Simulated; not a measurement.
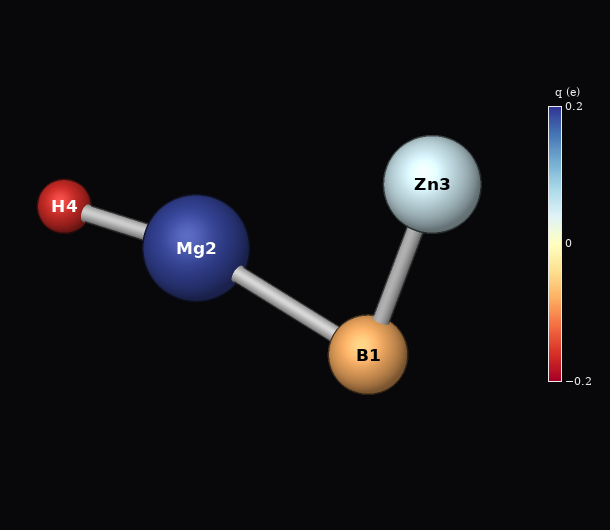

Atoms are coloured by their Mulliken charges. The computed structure is the end point of a PBE0-D4/def2-TZVP optimisation. No frequency run is at hand to confirm it as a minimum. Method: RKS PBE0-D4/def2-TZVP.

> Which atom carries the highest charge (most positive or least negative)?

Mg2 (0.19 e).

> And the lowest?

H4 (−0.16 e).

Give the Mulliken charges atom by atom.

| atom | value (e) |
| --- | --- |
| B1 | −0.08 |
| Mg2 | 0.19 |
| Zn3 | 0.05 |
| H4 | −0.16 |

Mulliken values depend strongly on the basis set and can even reverse the polarity of a bond.

The PBE0-D4/def2-TZVP run behind this (4 atoms in its input) took 26 s of wall time on 2 threads of Arm Neoverse N1. The host was shared with other jobs. The program was a development build.
